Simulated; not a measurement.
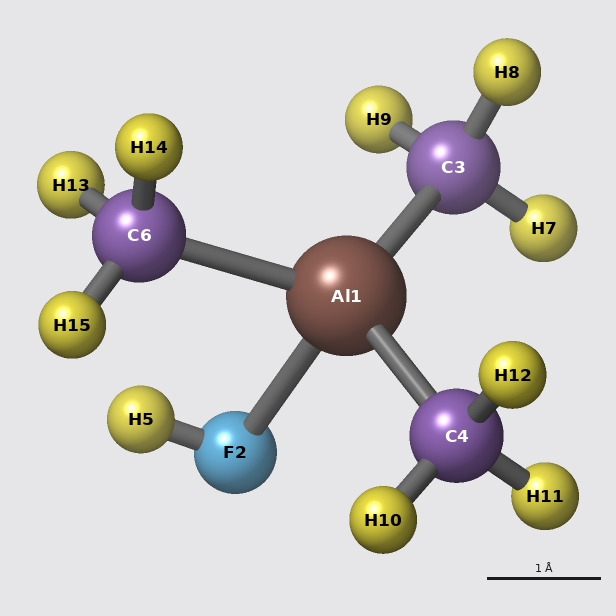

The view is orthographic, and the bar gives the scale. The computed structure is the end point of a PBE0-D4/def2-TZVP optimisation.

Give an XYZ file in the frame of the picture: x to the right, y up, z towards the viewer, origin at the mean of the atomic positions.

```xyz
15
C3H10AlF
Al   0.15   0.02   0.02
F   -0.83  -1.37  -1.32
C    1.10   1.16  -1.26
C    1.13  -1.22   1.18
H   -1.67  -1.07  -1.03
C   -1.68   0.56   0.56
H    1.90   0.62  -1.78
H    1.58   2.01  -0.75
H    0.44   1.59  -2.02
H    0.48  -1.96   1.64
H    1.92  -1.76   0.64
H    1.63  -0.68   1.99
H   -2.29   1.01  -0.24
H   -1.60   1.34   1.32
H   -2.28  -0.24   1.03
```

Cost: the PBE0-D4/def2-TZVP run behind this (15 atoms in its input) took 1.8 min on 8 threads of Arm Neoverse V1. The host was shared, so the time is rough. The program was a development build.
